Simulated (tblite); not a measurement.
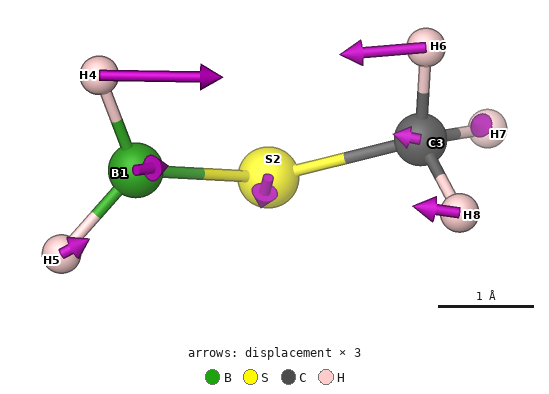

This is a relaxation of CH$_{5}$BS (charge +1, multiplicity 2). The starting structure is drawn; purple arrows show the displacements, magnified 3 times. The two geometries are superimposed by the best rigid fit.

The picture is a ball-and-stick view, seen at a tilt.

Level of theory: GFN2-xTB geometry optimisation, gas phase in tblite 0.8.0. 

### What did the optimiser do to the structure, and how much energy did it gain?

The atom that moves furthest after the best rigid fit is H4 (0.44 Å). Largest moves by element: H 0.44 Å, B 0.16 Å, S 0.15 Å, C 0.10 Å. Some distances before and after: B1–S2 1.876 → 1.780 Å, C3–H7 1.123 → 1.088 Å, C3–H6 1.109 → 1.088 Å, S2–C3 1.781 → 1.799 Å. Among the angles between lasting bonds that change: B1–S2–C3 114.1° → 105.0°, H6–C3–H7 104.5° → 111.3°, H4–B1–H5 114.5° → 120.2°. Over 39 geometry steps the energy falls by 0.249 eV.

Timing: the GFN2-xTB geometry optimisation behind this (8 atoms in its input) needed 0.29 s of wall time on one thread of Intel Xeon at 2.7 GHz, with a peak memory of 0.18 GiB. The host was shared with other jobs, which can slow a run.
